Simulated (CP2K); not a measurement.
**C3H5N (SMILES CC=C=N): a chain of runs**

Wanted: a geometry optimisation (RM1), then vibrational wavenumbers of C3H5N. 

Program for the calculation: CP2K 2026.2.

3 further runs of the same task are left out: 1 that didn't finish, 2 set aside as unsound or not needed.

## Step 1: Starting point

C3H5N: 9 atoms, total charge 0, spin state singlet. SMILES: `CC=C=N`. All atoms were displaced at random from a relaxed shape. The run starts from this shape.

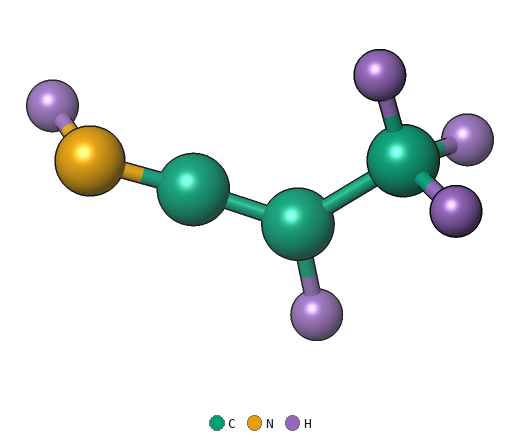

Viewed from a chosen angle; carbon teal, nitrogen amber, hydrogen purple.

## Step 2: A geometry optimisation at RM1 (run 1)

run.inp reads:

```
&GLOBAL
 PROJECT_NAME run
 RUN_TYPE GEO_OPT
 PRINT_LEVEL LOW
&END

&FORCE_EVAL
 METHOD QS
 &DFT
  CHARGE 0
  MULTIPLICITY 1
  &QS
   METHOD RM1
   EPS_DEFAULT 1.0E-10
   &SE
    &COULOMB
     CUTOFF [angstrom] 50
     RC_RANGE [angstrom] 0
    &END
    &EXCHANGE
     CUTOFF [angstrom] 50
     RC_RANGE [angstrom] 0
    &END
   &END
  &END
  &POISSON
   PERIODIC NONE
   POISSON_SOLVER ANALYTIC
  &END
  &SCF
   SCF_GUESS ATOMIC
   EPS_SCF 1.0E-07
   MAX_SCF 150
   ADDED_MOS 8
   &DIAGONALIZATION
    ALGORITHM STANDARD
   &END
   &MIXING
    METHOD DIRECT_P_MIXING
    ALPHA 0.4
   &END
  &END
  &PRINT
   &MOMENTS
    PERIODIC F
    REFERENCE COM
    MAX_MOMENT 1
   &END
   &MULLIKEN OFF
   &END
   &HIRSHFELD OFF
   &END
  &END
 &END
 &SUBSYS
  &CELL
   ABC [angstrom] 9.7 11 12.6
   PERIODIC NONE
  &END
  &COORD
   C     -0.000752     0.576756    -1.122991
   C      0.292321    -0.512110    -0.170502
   C      0.130558    -0.504469     1.068712
   N      0.149253    -0.402444     2.298636
   H     -0.783125     0.327652    -1.857134
   H     -0.366415     1.473663    -0.608495
   H      0.885219     0.878756    -1.752873
   H      0.681938    -1.483888    -0.649978
   H     -0.786605    -0.631016     2.772116
  &END
  &TOPOLOGY
   &CENTER_COORDINATES
   &END
  &END
 &END
&END

&MOTION
 &GEO_OPT
  OPTIMIZER BFGS
  MAX_ITER 100
  MAX_FORCE 1.0E-04
  RMS_FORCE 6.7E-05
 &END
 &PRINT
  &TRAJECTORY
   &EACH
    GEO_OPT 1
   &END
  &END
  &FORCES ON
   &EACH
    GEO_OPT 1
   &END
  &END
  &RESTART OFF
  &END
  &RESTART_HISTORY OFF
  &END
 &END
&END
```

Started as:

```console
$ OMP_NUM_THREADS=1 cp2k.psmp -i run.inp > run.out 2>&1
```

Output:

```text
CP2K| version string:                                       CP2K version 2026.2
[...]
 GLOBAL| Method name                                                        CP2K
[...]
 GLOBAL| Run type                                                        GEO_OPT
[...]
                             - Atoms:                                          9
[...]
                             - Spherical basis functions:                     21
[...]
 Number of electrons:                                                         22
[...]
     1 P_Mix/Diag. 0.40E+00    0.0     0.81314384       -17.3786729126 -1.74E+01
[...]
  *** SCF run converged in    23 steps ***
[...]
 ENERGY| Total FORCE_EVAL ( QS ) energy [hartree]            -24.072840586478470
[...]
 OPT| Step number                                                              0
[...]
 OPT| Total energy [hartree]                                      -24.0728405865
[...]
 OPT| Step number                                                             11
[...]
 OPT| Total energy [hartree]                                      -24.0828069186
[...]
 OPT| Step number                                                             12
[...]
 OPT| Total energy [hartree]                                      -24.0828072548
[...]
 ***                    GEOMETRY OPTIMIZATION COMPLETED                      ***
[...]
     9 DIIS/Diag.  0.92E-07    0.0     0.00000006       -24.0828072548 -1.07E-13
  *** SCF run converged in     9 steps ***
  Core-core repulsion energy [eV]:                           1302.95330779023720
  Core Hamiltonian energy [eV]:                             -1023.79797736606406
  Two-electron integral energy [eV]:                        -1868.96368595416084
  Electronic energy [eV]:                                   -1958.27982034314459
  Total energy [eV]:                                         -655.32651255290727
  Atomic reference energy [eV]:                               656.92145880519081
  Heat of formation [kcal/mol]:                                36.78033725419281
[...]
 SE_DIPOLE| Moment [Debye]          1.46135410       0.49832638       0.65205748
 SE_DIPOLE| Derivative [a.u.]       0.00000000       0.00000000       0.00000000
 ENERGY| Total FORCE_EVAL ( QS ) energy [hartree]            -24.082807254766401
[...]
```

Run time: 1.8 s. Hardware: 1 thread of AMD EPYC 7R43 (Zen 3), shared host; peak memory 0.18 GiB.

Steps, from the record of the run:

```
step  energy from the first frame kept (eV)  largest force (eV/Å)
   1                                 0.0000                1.1417
   2                                -0.0260                0.2847
   3                                -0.0310                0.1864
   4                                -0.0327                0.0653
   5                                -0.0340                0.0915
   6                                -0.0344                0.0559
   7                                -0.0345                0.0149
   8                                -0.0345                0.0088
   9                                -0.0345                0.0135
  10                                -0.0346                0.0156
  11                                -0.0346                0.0108
  12                                -0.0346                0.0041
  13                                -0.0346                0.0041
```

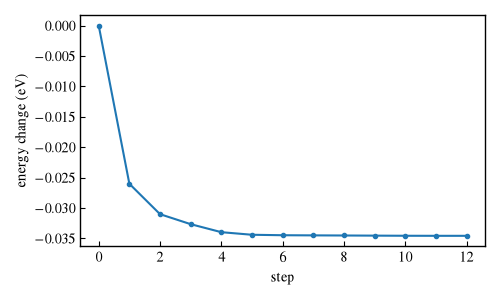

Energy along the run.

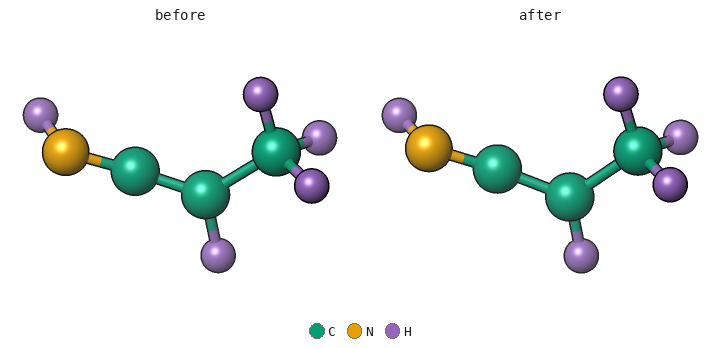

Before and after, at one scale.

After the run. Bond lengths: C1–C2 1.482 Å, C2–C3 1.309 Å, C3–N4 1.228 Å, C1–H5 1.101 Å, C1–H6 1.100 Å, C1–H7 1.101 Å, C2–H8 1.092 Å, N4–H9 1.021 Å. Some angles: C1–C2–C3 121.6°, C2–C3–N4 170.6°, C1–C2–H8 118.1°, C3–C2–H8 120.3°, C2–C1–H5 111.0°, C2–C1–H6 113.6°, C2–C1–H7 111.1°, C3–N4–H9 119.6°, H5–C1–H6 106.9°, H5–C1–H7 107.0°.

## Step 3: The harmonic vibrations at RM1 (run 2)

job.inp reads:

```
&GLOBAL
   PROJECT job
   RUN_TYPE VIBRATIONAL_ANALYSIS
   PRINT_LEVEL LOW
&END

&FORCE_EVAL
   METHOD QUICKSTEP
   &DFT
      CHARGE 0
      MULTIPLICITY 1
      &QS
         METHOD RM1
         EPS_DEFAULT 1.0E-10
         &SE
            &COULOMB
               CUTOFF [angstrom] 50
               RC_RANGE [angstrom] 0
            &END
            &EXCHANGE
               CUTOFF [angstrom] 50
               RC_RANGE [angstrom] 0
            &END
         &END
      &END
      &POISSON
         PERIODIC NONE
         POISSON_SOLVER ANALYTIC
      &END
      &SCF
         SCF_GUESS ATOMIC
         EPS_SCF 1.0E-08
         MAX_SCF 150
         ADDED_MOS 8
         &DIAGONALIZATION
            ALGORITHM STANDARD
         &END
         &MIXING
            METHOD DIRECT_P_MIXING
            ALPHA 0.4
         &END
      &END
      &PRINT
         &MOMENTS
            PERIODIC F
            REFERENCE COM
            MAX_MOMENT 1
         &END
         &MULLIKEN OFF
         &END
         &HIRSHFELD OFF
         &END
      &END
   &END
   &SUBSYS
      &CELL
         ABC [angstrom] 9.7 10.9 12.7
         PERIODIC NONE
      &END
      &COORD
         C      4.797107     6.084589     4.717714
         C      5.097356     4.940314     5.611130
         C      4.895727     5.006525     6.903272
         N      4.898144     5.132248     8.124384
         H      4.013795     5.822622     3.989733
         H      4.451028     6.981663     5.251688
         H      5.686600     6.381295     4.141031
         H      5.506041     4.031933     5.162844
         H      4.062814     4.887754     8.658261
      &END
      &TOPOLOGY
         &CENTER_COORDINATES
         &END
      &END
   &END
&END

&VIBRATIONAL_ANALYSIS
   DX 0.02
   INTENSITIES T
   NPROC_REP 1
   &PRINT
      &PROGRAM_RUN_INFO ON
      &END
   &END
&END
```

Started as:

```console
$ OMP_NUM_THREADS=1 cp2k.psmp -i job.inp > job.out 2>&1
```

Output:

```text
CP2K| version string:                                       CP2K version 2026.2
[...]
 GLOBAL| Method name                                                        CP2K
[...]
 GLOBAL| Run type                                           VIBRATIONAL_ANALYSIS
[...]
                             - Atoms:                                          9
[...]
                             - Spherical basis functions:                     21
[...]
  Dipole moment [Debye]
    X=    0.00679148 Y=    0.00254223 Z=   -0.02985162     Total=     0.03071980
 VIB|
[...]
 VIB|Frequency (cm^-1)  6.7189819680E+01    2.3155946763E+02    3.9723172328E+02
 VIB|IR int (KM/Mole)   7.6563023391E-01    3.9804843146E-01    4.1605827937E+01
[...]
 VIB|Frequency (cm^-1)  2.2137894711E+03    3.0075816270E+03    3.0159078312E+03
 VIB|IR int (KM/Mole)   3.0483997926E+02    2.6254904184E-01    1.5627194338E-01
[...]
 VIB|Frequency (cm^-1)  3.0678467648E+03    3.0732034171E+03    3.2009093271E+03
 VIB|IR int (KM/Mole)   2.2104992303E+01    3.5705468477E+01    2.9970968121E+01
[...]
```

It took 4.8 s on 1 thread of AMD EPYC 7R43 (Zen 3), shared host; peak memory 0.19 GiB.

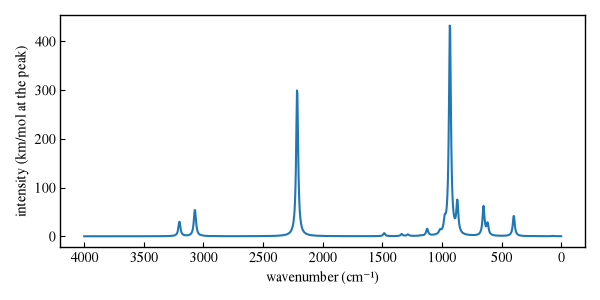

Harmonic infrared spectrum, unscaled, lines broadened by 10 cm⁻¹.

## Step 4: Outcome

```
                               quantity          value
    run 1, RM1: total energy at the end   -24.08281 Eh
              run 1, RM1: dipole moment         1.68 D
          run 1, RM1: heat of formation  36.8 kcal/mol
 run 2, RM1: lowest harmonic wavenumber        67 cm⁻¹
run 2, RM1: highest harmonic wavenumber      3201 cm⁻¹
          run 2, RM1: zero-point energy   185.6 kJ/mol
```

In words: The optimisation (run 1, RM1) took 12 steps. All 21 modes (run 2, RM1) are real, so the shape is a minimum at this level.
